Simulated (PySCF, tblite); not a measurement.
**C₅H₉Ge₂N: geometry, infrared bands and NMR shifts**

Aim: predict the infrared bands and NMR shifts of C₅H₉Ge₂N (`C#CCC#[C][GeH2][NH][GeH3]`).

The runs use tblite 0.8.0 and PySCF 2.14.0, with density-fitted response routines of our own; the level of theory stands in each step. All values are computed, except where a source is named. Atoms count from 0, in the outputs and in this text.

## (1) The starting structure

17 atoms, charge 0, multiplicity 1; geometry from: force field or distance geometry start.

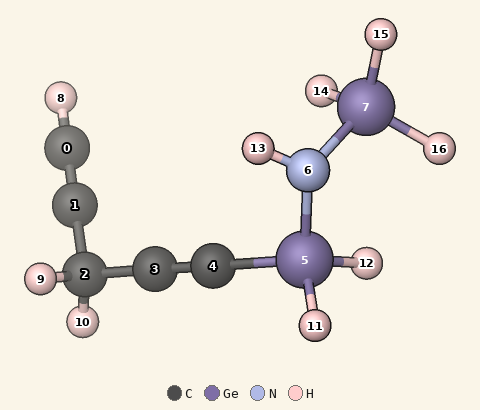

As it starts; carbon dark grey, germanium purple, nitrogen light blue, hydrogen pink, atoms numbered; sticks join atoms by distance.

## (2) Relaxing the molecule with GFN2-xTB

Job settings and geometry (Å):

```
{"job": {"kind": "relax", "xc": "GFN2-xTB", "basis": "xTB"}, "charge": 0, "multiplicity": 1}
C     -3.292500     2.099600     0.118900
C     -3.194500     0.900600     0.155700
C     -3.036400    -0.580800     0.249300
C     -1.608600    -0.872600     0.186300
C     -0.416900    -1.152000     0.161800
Ge     1.434600    -1.542300     0.073600
N      2.302500    -0.464500     1.293800
Ge     3.076100     0.946900     0.352100
H     -3.375700     3.155900     0.077400
H     -3.418200    -0.933400     1.231900
H     -3.601000    -1.049600    -0.580200
H      1.690600    -3.044000     0.315000
H      1.928500    -1.216500    -1.355000
H      1.747800    -0.169800     2.102000
H      1.887500     1.824800    -0.172000
H      3.981000     1.794500     1.254800
H      3.888200     0.315300    -0.825800
```

The run is started by

```sh
> OMP_NUM_THREADS=1 python probes_run.py task.json out
```

This one command runs all jobs of the session in turn.

The program printed:

```text
step      E/eV     max force
  0    -596.19470    1.915
  1    -596.20364    4.447
  2    -596.31595    0.636
  3    -596.36281    0.536
  4    -596.38220    1.372
  5    -596.38985    1.444
  6    -596.40834    0.278
  7    -596.41714    0.237
  8    -596.42790    0.423
  9    -596.43847    0.427
 10    -596.45428    0.274
 11    -596.47064    0.291
 12    -596.48558    0.269
 13    -596.49646    0.265
 14    -596.50485    0.203
 15    -596.51189    0.211
 16    -596.51834    0.237
 17    -596.52429    0.210
 18    -596.52919    0.150
 19    -596.53264    0.146
 20    -596.53574    0.187
 21    -596.53960    0.225
 22    -596.54323    0.178
 23    -596.54538    0.101
 24    -596.54651    0.188
 25    -596.54767    0.153
 26    -596.54912    0.157
 27    -596.55243    0.140
 28    -596.55391    0.112
 29    -596.55503    0.073
 30    -596.55569    0.067
 31    -596.55654    0.080
 32    -596.55729    0.072
 33    -596.55803    0.057
 34    -596.55869    0.059
 35    -596.55926    0.054
 36    -596.55969    0.050
 37    -596.55996    0.033
 38    -596.56015    0.030
 39    -596.56031    0.032
 40    -596.56047    0.027
 41    -596.56063    0.028
 42    -596.56078    0.033
 43    -596.56093    0.037
 44    -596.56109    0.034
 45    -596.56125    0.037
 46    -596.56143    0.036
 47    -596.56159    0.032
 48    -596.56172    0.035
 49    -596.56181    0.028
 50    -596.56192    0.024
 51    -596.56207    0.034
 52    -596.56228    0.048
 53    -596.56248    0.045
 54    -596.56261    0.028
 55    -596.56271    0.019
 56    -596.56283    0.032
 57    -596.56302    0.054
 58    -596.56330    0.065
 59    -596.56357    0.048
 60    -596.56377    0.030
 61    -596.56392    0.031
 62    -596.56412    0.047
 63    -596.56444    0.064
 64    -596.56484    0.056
 65    -596.56515    0.048
 66    -596.56535    0.041
 67    -596.56552    0.038
 68    -596.56576    0.051
 69    -596.56606    0.047
 70    -596.56632    0.037
 71    -596.56650    0.034
 72    -596.56667    0.043
 73    -596.56692    0.064
 74    -596.56734    0.075
 75    -596.56785    0.061
 76    -596.56831    0.062
 77    -596.56867    0.051
 78    -596.56898    0.048
 79    -596.56928    0.059
 80    -596.56964    0.046
 81    -596.57005    0.048
 82    -596.57040    0.046
 83    -596.57071    0.044
 84    -596.57106    0.035
 85    -596.57131    0.069
 86    -596.57153    0.036
 87    -596.57176    0.037
 88    -596.57202    0.048
 89    -596.57228    0.065
 90    -596.57263    0.058
 91    -596.57292    0.034
 92    -596.57310    0.037
 93    -596.57330    0.029
 94    -596.57343    0.026
 95    -596.57355    0.026
 96    -596.57369    0.031
 97    -596.57385    0.034
 98    -596.57405    0.038
 99    -596.57425    0.038
100    -596.57443    0.033
101    -596.57460    0.030
102    -596.57481    0.039
103    -596.57507    0.066
104    -596.57545    0.075
105    -596.57600    0.152
106    -596.57636    0.117
107    -596.57665    0.060
108    -596.57698    0.103
109    -596.57707    0.181
110    -596.57735    0.045
111    -596.57755    0.060
112    -596.57780    0.085
113    -596.57817    0.075
114    -596.57862    0.069
115    -596.57905    0.069
116    -596.57938    0.064
117    -596.57960    0.030
118    -596.57966    0.021
119    -596.57970    0.018
120    -596.57974    0.023
121    -596.57980    0.028
122    -596.57991    0.041
123    -596.58006    0.034
124    -596.58019    0.026
125    -596.58028    0.035
126    -596.58038    0.037
127    -596.58051    0.040
128    -596.58072    0.039
129    -596.58102    0.047
130    -596.58140    0.058
131    -596.58173    0.049
132    -596.58182    0.105
133    -596.58220    0.065
134    -596.58236    0.031
135    -596.58259    0.039
136    -596.58276    0.043
137    -596.58299    0.044
138    -596.58316    0.031
139    -596.58328    0.017
140    -596.58335    0.022
141    -596.58339    0.013
142    -596.58342    0.013
143    -596.58345    0.010
144    -596.58347    0.010
```

Step by step: (not every step is listed)

```tsv
step	energy from step 0 (eV)	largest force (eV/Å)
0	0.0000	1.9146
1	-0.0089	4.4474
2	-0.1213	0.6358
3	-0.1681	0.5357
4	-0.1875	1.3720
5	-0.1952	1.4438
6	-0.2136	0.2778
7	-0.2224	0.2374
8	-0.2332	0.4225
21	-0.3449	0.2254
34	-0.3640	0.0593
47	-0.3669	0.0324
60	-0.3691	0.0301
73	-0.3722	0.0641
86	-0.3768	0.0363
99	-0.3795	0.0382
112	-0.3831	0.0851
125	-0.3856	0.0354
138	-0.3885	0.0314
139	-0.3886	0.0173
140	-0.3886	0.0216
141	-0.3887	0.0134
142	-0.3887	0.0128
143	-0.3887	0.0105
144	-0.3888	0.0098
```

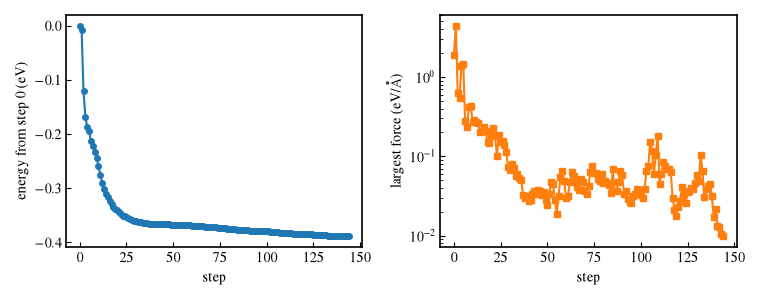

Energy and largest force along the relaxation.

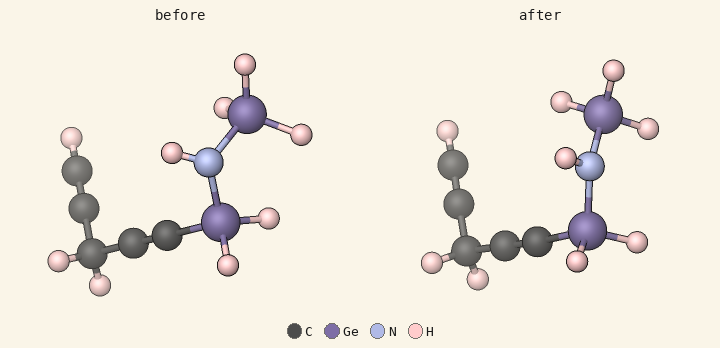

Before and after, at one scale.

Distances of close pairs at the start and the end, largest changes first:

```tsv
bond	before (Å)	after (Å)	change (Å)
Ge7–H16	1.564	1.492	-0.072
Ge7–H14	1.568	1.504	-0.064
N6–Ge7	1.865	1.815	-0.050
Ge5–H12	1.546	1.499	-0.048
C1–C2	1.493	1.453	-0.040
Ge5–H11	1.542	1.504	-0.039
Ge7–H15	1.534	1.500	-0.034
Ge5–N6	1.845	1.823	-0.022
```

The next job starts from the end point, and lists it.

## (3) Harmonic vibrations with GFN2-xTB

Job settings and geometry (Å):

```
{"job": {"kind": "ir", "xc": "GFN2-xTB", "basis": "xTB"}, "charge": 0, "multiplicity": 1}
C     -2.991838     2.175150     0.127023
C     -2.976626     0.979432     0.114998
C     -2.928682    -0.472784     0.102706
C     -1.549008    -0.932012     0.124319
C     -0.404476    -1.312097     0.128994
Ge     1.431302    -1.800156     0.177272
N      2.467684    -0.527410     0.971294
Ge     2.646295     1.165651     0.341497
H     -3.021100     3.223419     0.135192
H     -3.457780    -0.863041     0.979648
H     -3.422604    -0.846650    -0.801496
H      1.604349    -3.056751     0.984795
H      1.931611    -1.952869    -1.227128
H      2.506314    -0.598739     1.978042
H      1.426014     2.018755     0.554095
H      3.810907     1.769746     1.067706
H      2.920639     1.042387    -1.119406
```

The program printed:

```text
mode    cm-1     km/mol
  1       9.7      0.56
  2      15.7      0.03
  3      57.1      0.57
  4      74.6      0.57
  5     112.9      0.64
  6     120.4      0.71
  7     143.8      2.70
  8     236.4     20.95
  9     280.8      0.53
 10     289.9      1.76
 11     305.5      7.39
 12     363.6      1.53
 13     389.9    127.50
 14     432.2     32.51
 15     490.5     15.66
 16     532.3     36.22
 17     551.7    128.12
 18     601.4    149.43
 19     640.7     22.72
 20     671.6     48.68
 21     676.8    589.98
 22     679.7     68.46
 23     742.6    185.74
 24     786.6    101.82
 25     791.6    159.85
 26     821.5    181.43
 27     843.5    123.74
 28     906.6      2.37
 29     964.4      4.29
 30    1061.5      1.04
 31    1105.3    114.63
 32    1130.3      0.13
 33    1264.4      1.32
 34    1401.3      5.12
 35    1935.0     85.27
 36    1951.3    441.76
 37    2004.5    485.30
 38    2012.8    373.14
 39    2075.1    520.92
 40    2290.1    118.10
 41    2303.0     47.79
 42    2918.2     15.02
 43    2932.0     25.15
 44    3400.6      4.62
 45    3408.6      3.00
```

Which atoms move in the most intense modes:

```tsv
cm⁻¹	km/mol	atoms
677	590.0	H11 27 %, N6 26 %
743	185.7	H11 33 %, N6 31 %, H12 19 %
792	159.8	H11 35 %, H12 34 %, H15 12 %, H16 10 %
822	181.4	H16 35 %, H15 34 %, H14 24 %
1951	441.8	H11 73 %, H12 21 %
2004	485.3	H15 64 %, H14 26 %
2013	373.1	H12 75 %, H11 21 %
2075	520.9	H16 82 %, H15 13 %
```

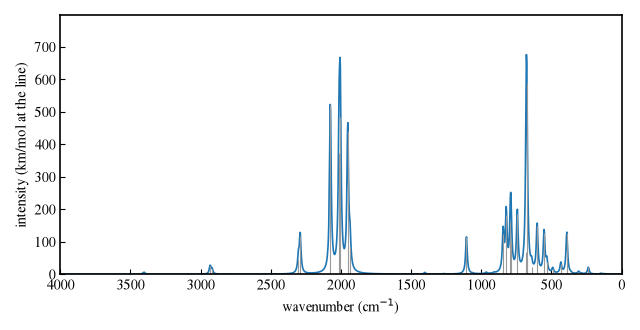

The infrared spectrum from these modes, unscaled. Lines are broadened to a width of 14 cm⁻¹ (Lorentzian).

## (4) NMR shieldings: PBE0/pcSseg-1

Settings changed since step 3:

```diff
@@ -1,2 +1,2 @@
-{"job": {"kind": "ir", "xc": "GFN2-xTB", "basis": "xTB"}, "charge": 0, "multiplicity": 1}
+{"job": {"kind": "nmr", "xc": "PBE0", "basis": "pcSseg-1"}, "charge": 0, "multiplicity": 1}
 C     -2.991838     2.175150     0.127023
```

With the program's defaults for keys left out, this is: GIAO PBE0/pcSseg-1 NMR shielding, non-relativistic, gas phase.

The program printed:

```text
coarse grid: 68104 points
cycle   1  E = -4403.1180546668  dE = -3.275e-01  |g| = 1.324e+00  |ddm| = 4.524e+00
cycle   2  E = -4403.0210831140  dE =  9.697e-02  |g| = 1.430e+00  |ddm| = 1.825e+00
cycle   3  E = -4403.2551168864  dE = -2.340e-01  |g| = 2.887e-01  |ddm| = 1.132e+00
cycle   4  E = -4403.2705611959  dE = -1.544e-02  |g| = 1.329e-01  |ddm| = 2.915e-01
cycle   5  E = -4403.2738307564  dE = -3.270e-03  |g| = 5.174e-02  |ddm| = 1.104e-01
cycle   6  E = -4403.2744537281  dE = -6.230e-04  |g| = 7.371e-03  |ddm| = 4.055e-02
cycle   7  E = -4403.2744647402  dE = -1.101e-05  |g| = 1.608e-03  |ddm| = 7.640e-03
cycle   8  E = -4403.2744653622  dE = -6.220e-07  |g| = 3.979e-04  |ddm| = 1.847e-03
final grid: 141456 points
cycle   9  E = -4403.2744506614  dE =  4.358e-08  |g| = 6.488e-04  |ddm| = 1.972e-03
cycle  10  E = -4403.2744503634  dE =  2.980e-07  |g| = 1.278e-03  |ddm| = 1.370e-03
cycle  11  E = -4403.2744507617  dE = -3.983e-07  |g| = 1.085e-04  |ddm| = 9.037e-04
cycle  12  E = -4403.2744507639  dE = -2.206e-09  |g| = 2.907e-05  |ddm| = 9.201e-05
cycle  13  E = -4403.2744507641  dE = -1.828e-10  |g| = 8.299e-06  |ddm| = 2.524e-05
converged SCF energy = -4403.2744507641

GIAO shielding tensors (ppm)
atom      isotropic    diamagn.    paramagn.     s11        s22        s33       span
  0 C      110.563     257.800    -147.236     37.794     40.167    253.728    215.934
  1 C      104.559     266.839    -162.280      5.445     12.638    295.595    290.150
  2 C      174.198     252.999     -78.800    162.453    174.279    185.863     23.410
  3 C       77.690     273.895    -196.206    -20.276    -12.675    266.020    286.296
  4 C       99.180     273.178    -173.999     11.056     19.487    266.995    255.939
  5 Ge    1448.908    2756.053   -1307.145   1336.778   1414.643   1595.302    258.525
  6 N      274.302     331.336     -57.033    254.647    263.463    304.797     50.150
  7 Ge    1466.621    2757.813   -1291.192   1338.397   1404.238   1657.227    318.830
  8 H       30.202      34.839      -4.637     24.853     25.550     40.203     15.350
  9 H       28.412      26.652       1.760     23.011     27.542     34.684     11.673
 10 H       28.374      27.170       1.204     22.956     27.516     34.650     11.694
 11 H       26.849      28.139      -1.290     19.647     21.956     38.944     19.297
 12 H       27.062      29.520      -2.458     20.336     22.486     38.364     18.028
 13 H       32.460      33.746      -1.286     21.741     29.546     46.093     24.352
 14 H       26.848      32.167      -5.319     19.068     23.167     38.309     19.241
 15 H       27.186      29.019      -1.833     20.015     22.202     39.340     19.325
 16 H       27.469      30.690      -3.221     20.931     23.377     38.098     17.168
```

Wall time 69 s (1 thread of Arm Neoverse V2, shared host); peak memory 1.1 GiB.

Shifts follow as δ = σ(reference) − σ, with reference shieldings (ppm) from runs at the same level and on the same kind of geometry: 1H TMS 31.72, 13C TMS 186.9, 15N NH3 267.7, 73Ge GeMe4 1331. The references are single molecules in the gas phase, so shifts against H2O, NH3, PH3, H3PO4 or CFCl3 are not on the usual liquid scales and can be off by tens of ppm. Atoms listed in one row are averaged.

```tsv
atoms	environment	σ (ppm)	δ (ppm)
C3	alkyne carbon	77.7	109.2
C4	alkyne carbon	99.2	87.7
C1	alkyne carbon	104.6	82.4
C0	terminal alkyne carbon	110.6	76.4
C2	propargylic sp3 CH2	174.2	12.7
H11, H12	hydrogen on a germanium bonded to C, N	26.96	4.76
H14, H15, H16	hydrogen on a germanium bonded to N	27.17	4.55
H9, H10	hydrogen on a propargylic sp3 CH2	28.39	3.32
H8	hydrogen on a terminal alkyne carbon	30.20	1.52
H13	hydrogen on a nitrogen bonded to 2 Ge	32.46	-0.74
Ge5	germanium bonded to C, N, 2 H	1449	-118
Ge7	germanium bonded to N, 3 H	1467	-136
N6	nitrogen bonded to 2 Ge, H	274.3	-6.6
```

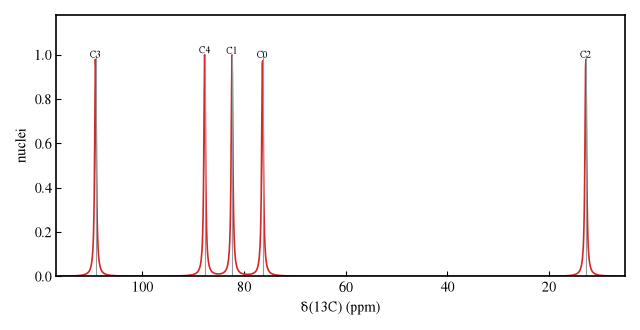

13C lines at the computed shifts, without couplings. Lines are broadened to a width of 0.39 ppm (Lorentzian).

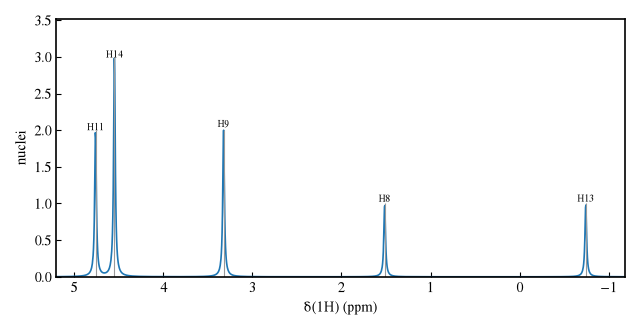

1H lines at the computed shifts, without couplings. Lines are broadened to a width of 0.02 ppm (Lorentzian).

Charges from the same density, by scheme (e):

```tsv
atoms	Mulliken	IAO	Hirshfeld	ESP fit
C0	-0.33	-0.24	-0.11	-0.60
C1	0.15	-0.02	-0.04	0.29
C2	-0.11	-0.29	-0.03	-0.52
C3	-0.11	-0.01	-0.03	0.25
C4	-0.38	-0.35	-0.18	-0.44
Ge5	0.73	0.79	0.39	0.54
N6	-0.93	-0.87	-0.34	-0.79
Ge7	0.45	0.63	0.34	0.42
```

IAO charges:

C0 -0.24; C1 -0.02; C2 -0.29; C3 -0.01; C4 -0.35; Ge5 0.79; N6 -0.87; Ge7 0.63; H8 0.20; H9 0.19; H10 0.19; H11 -0.09; H12 -0.10; H13 0.26; H14 -0.11; H15 -0.10; H16 -0.10

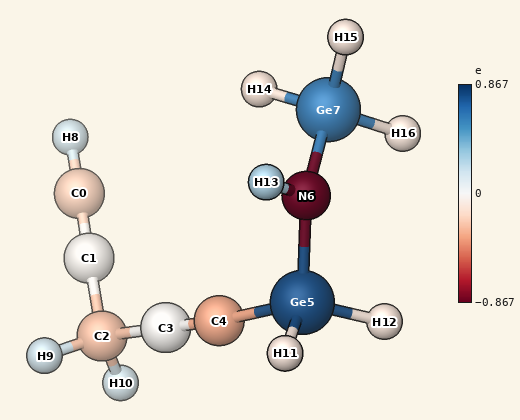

IAO charges, as colours on the atoms.

Mayer bond orders: C0–C1 2.59, C1–C2 1.07, C2–C3 1.07, C3–C4 2.80, C4–Ge5 0.80, Ge5–N6 0.91, N6–Ge7 0.87.

Orbitals, density, ELF and potential are computed afterwards from the orbital file.

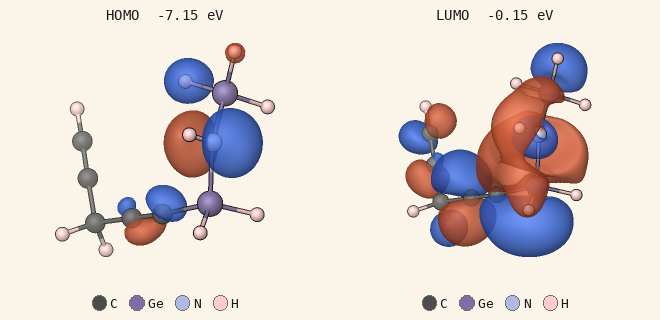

Frontier orbitals at PBE0/pcSseg-1; each surface holds 70 % of the orbital's density, blue and red mark the sign.

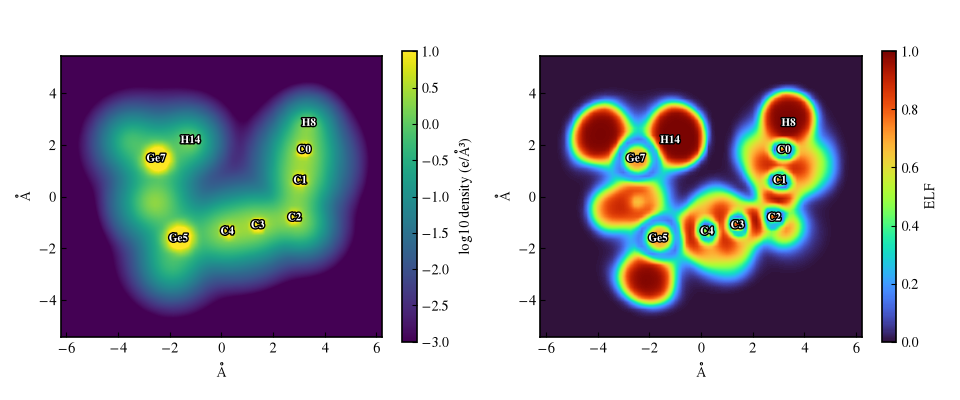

Density (left) and ELF (right) in a plane through or near 9 of the atoms.

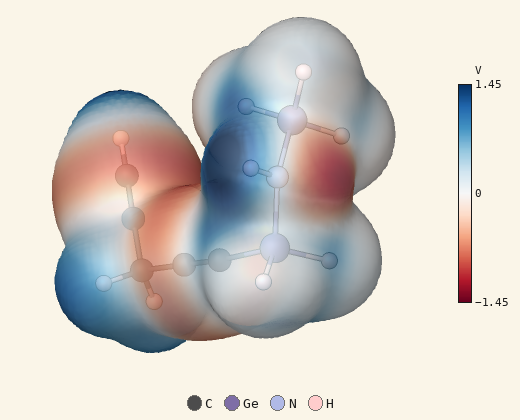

The potential that a unit positive charge feels on the 0.002 e/bohr³ surface, from -0.96 V near N6 to 1.45 V near H13.

## (5) What came out

| quantity | value |
| --- | --- |
| strongest single infrared mode (GFN2-xTB) | 677 cm⁻¹, 590 km/mol |
| zero-point energy (GFN2-xTB) | 66.8 kcal/mol |
| 13C shifts against TMS (PBE0/pcSseg-1) | 109.2, 87.7, 82.4, 76.4, 12.7 ppm |
| 1H shifts against TMS (PBE0/pcSseg-1, means over atoms taken as alike) | 4.76, 4.55, 3.32, 1.52, -0.74 ppm |
| 73Ge shifts against GeMe4 (PBE0/pcSseg-1) | -118, -136 ppm |
| 15N shifts against NH3 (PBE0/pcSseg-1) | -6.6 ppm |
| surface potential, least and greatest | -0.96 V and 1.45 V |

In words: The optimisation took 144 steps and gained 0.389 eV; among the close pairs (by a distance rule), Ge7–H16 changed most, from 1.564 to 1.492 Å. All 45 modes are real, so the xTB geometry is a minimum. GFN2-xTB is a fitted tight-binding method: band positions and strengths are rough. Its intensities can rank the bands wrongly. At PBE0/pcSseg-1: The largest span, 319 ppm, is at Ge7, where the paramagnetic term is -1291 ppm. Spin-orbit coupling is left out, which matters for shieldings and couplings at and beside the heavy atoms.
